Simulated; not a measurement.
C2H5AlClF···HBr

Input

```
crystal:
  periodic: [false, false, false]
  atoms:
    - { symbol: Al, position_ang: [-0.068007, 0.212952, -0.170134] }
    - { symbol: F, position_ang: [-0.255421, 0.271016, 1.496472] }
    - { symbol: C, position_ang: [1.713546, 0.037997, -0.936024] }
    - { symbol: H, position_ang: [1.934794, -1.036258, -0.949765] }
    - { symbol: H, position_ang: [1.679394, 0.338031, -1.987742] }
    - { symbol: C, position_ang: [2.84507, 0.782117, -0.204425] }
    - { symbol: H, position_ang: [3.815618, 0.569553, -0.655665] }
    - { symbol: H, position_ang: [2.702482, 1.864859, -0.240388] }
    - { symbol: H, position_ang: [2.904119, 0.496458, 0.8476] }
    - { symbol: Cl, position_ang: [-1.853884, 0.433693, -1.243301] }
    - { symbol: Br, position_ang: [-0.323385, -3.015586, 1.422688] }
    - { symbol: H, position_ang: [-0.412026, -1.732932, 2.176484] }
basis:
  gaussian: { orbitals: def2-SVP }
hamiltonian:
  xc: hf
relax:
  f_tol: 0.03
  max_steps: 50
output:
  orbitals: {}
```

Run with:

```sh
dft run input.yaml --threads 4 --pin off --max-ram 5120MiB --backend cpu --events-out ev --progress --plain --runs-dir out
```

The fields are those of the run's last geometry, not of the input's.

Level of theory: RHF/def2-SVP.

> Predict the electron density and electron localisation function between the atoms.

C–C (1.53 Å): ρ is about 1.6 e/Å³ halfway; the ELF peaks at about 0.95 between the atoms: a covalent bond.
C–Al (1.95 Å): ρ is about 0.77 e/Å³ halfway; the ELF peaks at about 1 between the atoms: a shared but strongly polarised pair.
Al–Cl (2.11 Å): the density is about 0.71 e/Å³ at the midpoint; the ELF peaks at about 0.90 in the valence shell of Cl, 0.9 Å from its nucleus, and is about 0.85 at the midpoint.
C–H (1.09 Å): the density is about 1.9 e/Å³ at the midpoint; the ELF climbs to about 1 towards the hydrogen, as it does in any bond to H; an ordinary covalent bond to hydrogen.

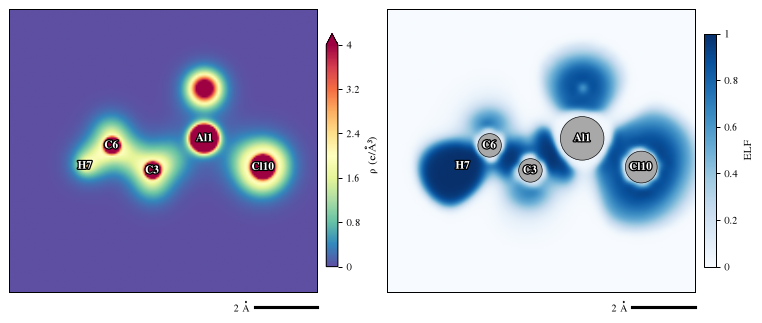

Computed electron density and electron localisation function on the plane of atoms Al1, C3 and C6, in this order. Grey discs cover the atomic cores in the ELF map. 

The run behind this (12 atoms in its input) needed 35 s on 4 threads of Intel Xeon 6975P-C (Granite Rapids), with a peak memory of 0.4 GiB. The host was shared with other jobs. The program was a development build.
